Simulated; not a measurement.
# NaH/NaF: band offsets and transmission through a thin layer, part 4 of 5

Aim: the band alignment of NaH/NaF and what a thin layer of the second crystal passes. The lead is NaH rock salt(001) and the layer set into it NaF rock salt(001), on a common net of side 3.422 Å (+0.0 % and +3.0 % against typed lattice constants near PBE's). Layer spacings come from each crystal relaxed along the normal on that net, and the joins take the mean spacing. The first steps treat the bulk crystals alone. PBEsol has lattice constants of its own, so the true strain differs.

PBEsol DFT, plane waves, PAW files (the session's first sound run).

So far. Step 9 (Transmission through the layer, stack NaH 8 / NaF 7 …): At the listed wavevectors the lead's channels close after -0.15 eV and open again at +3.63 eV (grid energies). At +3.83 eV, 0.2 eV over the upper of these grid energies, the mean transmission is 1.3e-12, and at -0.35 eV it is 3.6e-8. In the worse lead the potential repeats within 0.5 meV, which the program lets pass.

### Step 11. Aligning the bands

This step: Band offsets by the line-up of averaged potentials, PBEsol DFT, plane waves, PAW files.

The middles of both crystals in the thickest stack are taken as bulk-like. The averaged potential there ties each bulk run's band edges to one scale.

align.yaml

```yaml
offset:
  left: { bulk: { run: NaH.run }, window: [6.526, 11.292], period: 2.383 }
  right: { bulk: { run: NaF.run }, window: [24.151, 28.697], period: 2.273 }
  interface: { run: b7.run, axis: 3 }
```

Launch:

```sh
> dft align-bands align.yaml -- --threads 4 --pin off
```

Numbers of over 12 decimals in the logs are rounded to 6 here.

The program printed:

```text
valence offset -2.807 eV, conduction offset -0.545 eV (right less left)
  left: levels by pbesol on the potential of pbesol; from 6.53 to 11.29 Å its average varies by 0.0002 eV and climbs by +0.0002; the bulk's density to 0.00 %
  right: levels by pbesol on the potential of pbesol; from 24.15 to 28.70 Å its average varies by 0.0001 eV and climbs by -0.0001; the bulk's density to 0.00 %
  line-up -1.4276 eV
```

It took 0.07 s on 4 threads of Arm Neoverse V2, shared host.

This step gave:

| Quantity | Value |
| --- | --- |
| valence-band offset | -2.807 eV |
| conduction-band offset | -0.5454 eV |
| line-up of the mean potentials | -1.428 eV |
| climb of the potential across the left window | 1.61e-4 eV |
| climb of the potential across the right window | -6.36e-5 eV |

The valence offset is -2.81 eV. Inside the windows the averaged potential varies by 2.0e-4 eV at most, within the program's limit of 0.03 eV. By hand: the valence edge lies -0.107 eV from the mean potential in the first crystal and -1.486 eV in the second, and the means differ by -1.428 eV across the join, so the offset is (-1.486) − (-0.107) + (-1.428) = -2.807 eV.

### Step 12. The alignment as a diagram

This step: Band alignment, PBEsol DFT, plane waves, PAW files.

No new run: the edges on one scale.

The band alignment (eV, zero at the valence edge of the left side):

```
              conduction bottom  valence top
NaH (PBEsol)               3.58         0.00
NaF (PBEsol)               3.03        -2.81
```

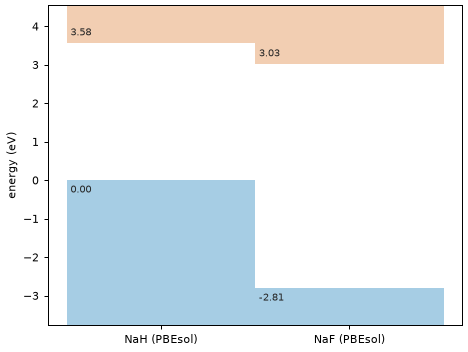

Band alignment. Shaded: valence and conduction bands.

### Step 13. Relaxation

This step: PBEsol DFT, plane waves, PAW files.

System of this step: NaH (8) / NaF (3). The cell holds 22 atoms: 8 H, 11 Na and 3 F. Cell: a = 3.422 Å, b = 3.422 Å, c = 25.996 Å, α = 86.2°, β = 86.2°, γ = 90.0°. Regions: 0: NaH, 16 atoms (8 H and 8 Na); 1: NaF, 6 atoms (3 F and 3 Na). The structure's axis is c.

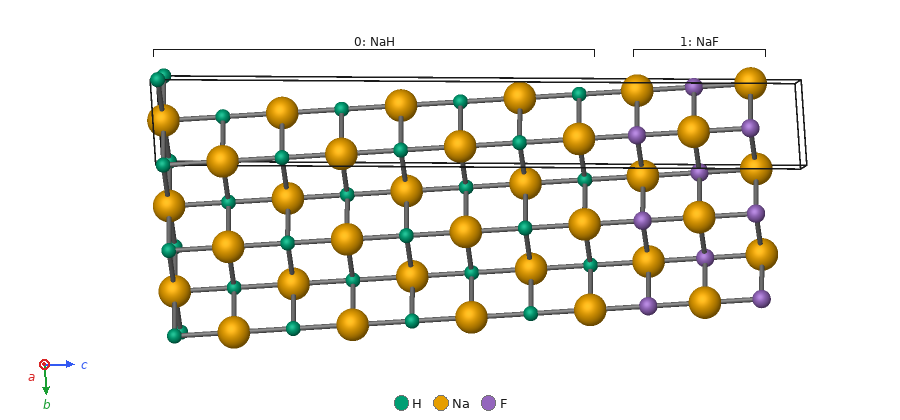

The cell of this step (hydrogen teal, sodium orange, fluorine purple). 1×3×1 cells are drawn. Some periodic images of atoms are drawn too.

The stack is relaxed at a fixed cell, since the spacings at the joins were only estimated. The total length stays as laid. The atoms in the middle of the lead are held.

input.yaml

```yaml
crystal:
  lattice:
    - [3.422, 0.0, 0.0]
    - [0.0, 3.422, 0.0]
    - [1.711, 1.711, 25.8830155651]
  atoms:
    - { symbol: H, position: [0.0, 0.0, 0.0] }
    - { symbol: Na, position: [0.5, 0.5, 0.0] }
    - { symbol: H, position: [0.4539659271, 0.4539659271, 0.0920681458] }
    - { symbol: Na, position: [-0.0460340729, -0.0460340729, 0.0920681458] }
    - { symbol: H, position: [-0.0920681458, -0.0920681458, 0.1841362916] }
    - { symbol: Na, position: [0.4079318542, 0.4079318542, 0.1841362916] }
    - { symbol: H, position: [0.3618977813, 0.3618977813, 0.2762044374] }
    - { symbol: Na, position: [-0.1381022187, -0.1381022187, 0.2762044374] }
    - { symbol: H, position: [-0.1841362916, -0.1841362916, 0.3682725832] }
    - { symbol: Na, position: [0.3158637084, 0.3158637084, 0.3682725832] }
    - { symbol: H, position: [0.2698296355, 0.2698296355, 0.460340729] }
    - { symbol: Na, position: [-0.2301703645, -0.2301703645, 0.460340729] }
    - { symbol: H, position: [-0.2762044374, -0.2762044374, 0.5524088747] }
    - { symbol: Na, position: [0.2237955626, 0.2237955626, 0.5524088747] }
    - { symbol: H, position: [0.1777614897, 0.1777614897, 0.6444770205] }
    - { symbol: Na, position: [-0.3222385103, -0.3222385103, 0.6444770205] }
    - { symbol: F, position: [-0.3672101162, -0.3672101162, 0.7344202324] }
    - { symbol: Na, position: [0.1327898838, 0.1327898838, 0.7344202324] }
    - { symbol: F, position: [0.0888807449, 0.0888807449, 0.8222385103] }
    - { symbol: Na, position: [-0.4111192551, -0.4111192551, 0.8222385103] }
    - { symbol: F, position: [-0.4550283941, -0.4550283941, 0.9100567882] }
    - { symbol: Na, position: [0.0449716059, 0.0449716059, 0.9100567882] }
kpoints:
  mp_grid: { grid: [8, 8, 1] }
scf:
  occupations: { method: fixed }
  max_iter: 120
hamiltonian:
  xc: pbesol
output:
  eigenvalues: false
  forces: true
relax:
  f_tol: 0.03
  max_steps: 40
  constraints: [{ sites: [2, 3, 4, 5, 6, 7, 8, 9, 10, 11, 12, 13] }]
```

Launch:

```sh
> dft run input.yaml --threads 4 --pin off --max-ram 8192MiB --backend cpu --events-out ev --progress --plain --runs-dir out
```

The program printed:

```text
[...]
settings of this run that can trade accuracy for cost: output.eigenvalues: false. Do not mix this run's numbers with those of runs without the same settings; the input reference describes each key
[...]
Crystal: 22 atoms, lattice volume = 303.092 Å³
Basis set: ecut = 420 eV, 5935 PW (Γ), exchange–correlation on 48×48×360 points (8 copies of the dense FFT grid, shifted against one another)
Bands: 86, of which v1, the nominal top of the filled ones, is band 64 counted from 1 (63 counted from 0)
Symmetry: 4 space group operations
k-points: 21 of 64
[...]
SCF iter   1: F=—  HF=-18771.993770 eV  |F-HF|=—  |Δ(HF+E_count)|=         —  Δρ=8.26e-3  dr2=1.53e-1  ethr=1.77e-3  ⟨swp⟩=5.0  Hψ=5344  notcnv=0  defer=390
[...]
SCF iter   6: F=-18771.935600 eV  HF=-18771.935604 eV  |F-HF|=3.76e-6  |Δ(HF+E_count)|=   8.62e-6  Δρ=5.33e-5  dr2=5.11e-6  ethr=9.02e-9  ⟨swp⟩=2.0  Hψ=5311  notcnv=0
SCF 1 converged in 6 iterations: F = -18771.935600 eV  dr2 = 5.11e-6
[...]
relax step   1: F+E_penalty+E_count = -18771.93560016 eV  Δ(F+E_penalty+E_count) = +0.000e0 eV  max|allowed force component| = 6.525e-2 eV/Å  Δτ_max = 0.0000 Å  (6 SCF iters, dr2 threshold 2.25e-5 eV, accepted)
[...]
SCF iter   6: F=-18771.935503 eV  HF=-18771.935503 eV  |F-HF|=3.22e-9  |Δ(HF+E_count)|=   8.43e-8  Δρ=1.89e-6  dr2=8.92e-9  ethr=7.81e-11  ⟨swp⟩=4.0  Hψ=4540  notcnv=0
SCF 2 converged in 6 iterations: F = -18771.935503 eV  dr2 = 8.92e-9
relax step   2: F+E_penalty+E_count = -18771.93550337 eV  Δ(F+E_penalty+E_count) = +9.679e-5 eV  max|allowed force component| = 6.148e-2 eV/Å  Δτ_max = 0.0274 Å  (6 SCF iters, rejected (line search))
SCF iter   1: F=—  HF=-18771.936948 eV  |F-HF|=—  |Δ(HF+E_count)|=         —  Δρ=7.92e-4  dr2=3.50e-3  ethr=2.76e-5  ⟨swp⟩=4.1  Hψ=2361  notcnv=0  defer=249
[...]
SCF iter   6: F=-18771.935603 eV  HF=-18771.935603 eV  |F-HF|=2.95e-8  |Δ(HF+E_count)|=   3.11e-8  Δρ=4.31e-6  dr2=3.92e-8  ethr=7.81e-11  ⟨swp⟩=4.0  Hψ=4601  notcnv=0
SCF 3 converged in 6 iterations: F = -18771.935603 eV  dr2 = 3.92e-8
relax step   3: F+E_penalty+E_count = -18771.93560324 eV  Δ(F+E_penalty+E_count) = -3.079e-6 eV  max|allowed force component| = 6.504e-2 eV/Å  Δτ_max = 0.0000 Å  (6 SCF iters, accepted)
[...]
relax step   4: F+E_penalty+E_count = -18771.93549700 eV  Δ(F+E_penalty+E_count) = +1.062e-4 eV  max|allowed force component| = 6.165e-2 eV/Å  Δτ_max = 0.0275 Å  (6 SCF iters, rejected (line search))
SCF iter   1: F=—  HF=-18771.937603 eV  |F-HF|=—  |Δ(HF+E_count)|=         —  Δρ=5.88e-4  dr2=1.83e-3  ethr=1.01e-5  ⟨swp⟩=3.4  Hψ=2449  notcnv=0  defer=252
[...]
SCF iter   6: F=-18771.936825 eV  HF=-18771.936825 eV  |F-HF|=1.74e-8  |Δ(HF+E_count)|=   3.53e-8  Δρ=3.35e-6  dr2=2.37e-8  ethr=7.81e-11  ⟨swp⟩=4.0  Hψ=4532  notcnv=0
SCF 5 converged in 6 iterations: F = -18771.936825 eV  dr2 = 2.37e-8
relax step   5: F+E_penalty+E_count = -18771.93682468 eV  Δ(F+E_penalty+E_count) = -1.221e-3 eV  max|allowed force component| = 2.464e-2 eV/Å  Δτ_max = 0.0105 Å  (6 SCF iters, accepted)
SCF converged after 6 iterations
Free energy (F): -18771.936825 eV
[...]
Internal energy: -18771.936825 eV  (E = F + TS)
E sigma→0 (E₀):  -18771.936825 eV
Fermi energy:    1.523242 eV
[...]
--- Forces (eV/Å), atoms counted from 1 ---
  atom   1  H      0.00000016     0.00000016    -0.00712935
  atom   2  Na     0.00000028     0.00000028    -0.01747844
  atom   3  H     -0.00000128    -0.00000128    -0.00800794
  atom   4  Na    -0.00000077    -0.00000077     0.00174370
  atom   5  H     -0.00000004    -0.00000004    -0.00021759
  atom   6  Na    -0.00000012    -0.00000012    -0.00024626
  atom   7  H     -0.00000005    -0.00000005    -0.00004555
  atom   8  Na     0.00000000     0.00000000    -0.00004592
  atom   9  H      0.00000005     0.00000005     0.00004555
  atom  10  Na    -0.00000000    -0.00000000     0.00004592
  atom  11  H      0.00000004     0.00000004     0.00021759
  atom  12  Na     0.00000012     0.00000012     0.00024626
  atom  13  H      0.00000128     0.00000128     0.00800794
  atom  14  Na     0.00000077     0.00000077    -0.00174370
  atom  15  H     -0.00000016    -0.00000016     0.00712935
  atom  16  Na    -0.00000028    -0.00000028     0.01747844
  atom  17  F     -0.00000204    -0.00000204    -0.02463980
  atom  18  Na     0.00000178     0.00000178    -0.00356651
  atom  19  F      0.00000000     0.00000000     0.00000000
  atom  20  Na    -0.00000000    -0.00000000     0.00000000
  atom  21  F      0.00000204     0.00000204     0.02463980
  atom  22  Na    -0.00000178    -0.00000178     0.00356651
  max |Σ_I F_I| component: 4.77e-18 eV/Å
--- Relaxed structure (5 steps of the walk, 3 accepted, 0 SCFs on fresh bases) ---
  F+E_penalty+E_count = -18771.93682468 eV   max|allowed force component| = 2.464e-2 eV/Å
  atoms:
    - { symbol: H, position: [-0.000202859, -0.000202859, 0.000403763] }
    - { symbol: Na, position: [0.500129, 0.500129, -0.000258331] }
    - { symbol: H, position: [0.453966, 0.453966, 0.092068] }
    - { symbol: Na, position: [-0.046034, -0.046034, 0.092068] }
    - { symbol: H, position: [-0.092068, -0.092068, 0.184136] }
    - { symbol: Na, position: [0.407932, 0.407932, 0.184136] }
    - { symbol: H, position: [0.361898, 0.361898, 0.276204] }
    - { symbol: Na, position: [-0.138102, -0.138102, 0.276204] }
    - { symbol: H, position: [-0.184136, -0.184136, 0.368273] }
    - { symbol: Na, position: [0.315864, 0.315864, 0.368273] }
    - { symbol: H, position: [0.269830, 0.269830, 0.460341] }
    - { symbol: Na, position: [-0.230170, -0.230170, 0.460341] }
    - { symbol: H, position: [-0.276204, -0.276204, 0.552409] }
    - { symbol: Na, position: [0.223796, 0.223796, 0.552409] }
    - { symbol: H, position: [0.177964, 0.177964, 0.644073] }
    - { symbol: Na, position: [-0.322367, -0.322367, 0.644735] }
    - { symbol: F, position: [-0.367140, -0.367140, 0.734279] }
    - { symbol: Na, position: [0.132752, 0.132752, 0.734495] }
    - { symbol: F, position: [0.088881, 0.088881, 0.822239] }
    - { symbol: Na, position: [-0.411119, -0.411119, 0.822239] }
    - { symbol: F, position: [-0.455099, -0.455099, 0.910198] }
    - { symbol: Na, position: [0.045010, 0.045010, 0.909982] }
[...]
```

It took 19 s on 4 threads; peak memory 0.97 GiB; 76 s of CPU time.

Step by step:

```
step  energy less that of the first step (eV)  largest force component (eV/Å)
   1                                   0.0000                          0.0652
   2                                   0.0001                          0.0615
   3                                   0.0000                          0.0650
   4                                   0.0001                          0.0616
   5                                  -0.0012                          0.0246
```

Relaxation steps 2, 4 were tried and not accepted.

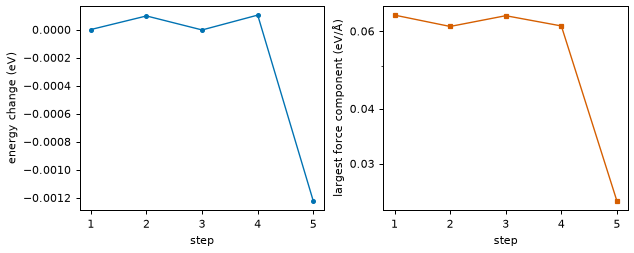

Energy and largest force along the relaxation.

The atoms that moved most (Å):

```
atom     dx     dy      dz  length
  H1  0.000  0.000   0.010   0.010
 H15  0.000  0.000  -0.010   0.010
Na16  0.000  0.000   0.007   0.007
 Na2  0.000  0.000  -0.007   0.007
```

Numbers from this step:

| Quantity | Value |
| --- | --- |
| free energy | -18771.9368 eV |
| Fermi energy | 1.523 eV |

The largest force component on a free atom ends at 0.025 eV/Å.

(Part 4 of 5 ends here.)

[Logs are printed without paths, hosts, clocks, repeated set-up lines and the standing remarks that a program may print on its own settings, such as how far it seeks lower states.]

[Hosts, paths, dates, database ids (printed as entryN), source tags and the programs' standing remarks are cut or masked in the printed files.]
